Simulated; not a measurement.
# Density of states of amorphous SiO₁.₃₀

Amorphous SiO₁.₃₀. The cell has 85 atoms. It was melted and quenched with a machine-learned potential, then relaxed with the functional used here. Calculated with the PBE functional (a plane-wave cutoff of 420 eV and the Γ point alone). The curves show what each element contributes.

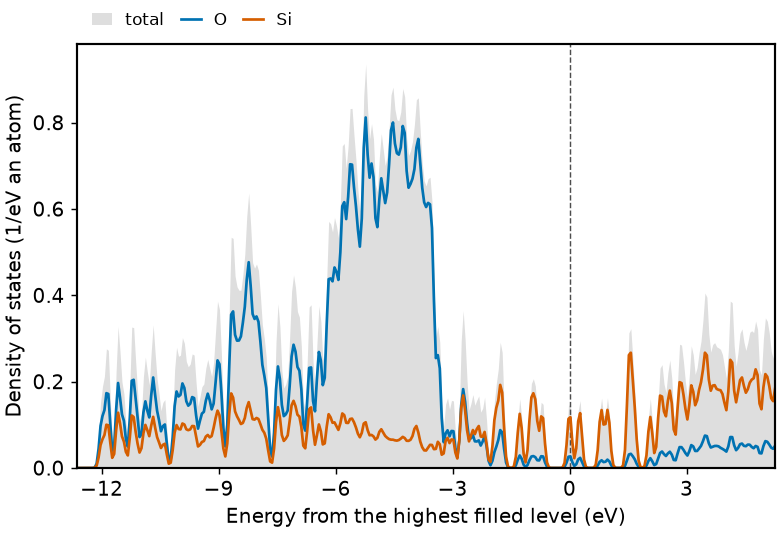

Filled and empty levels are 0.3 eV apart. Only the Γ point was run; other k-points may narrow this a little. The uppermost 1.5 eV of filled states are mostly Si p (about 70 %), then O p (15 %) and Si s (15 %). In the first eV above the gap, Si p has the largest share (about 70 %). Above the gap the curves fall short of the total, since atomic orbitals describe the empty states only in part. Gaps from PBE are as a rule too small. This cell is one sample of the disorder; single levels at the edges of the gap, and with them its width, differ from sample to sample.

The run (SCF and DOS, PBE, Si37O48, 85 atoms, k-mesh 1×1×1, cutoff 420 eV) took 21 s on 4 threads of Arm Neoverse V1, shared host.
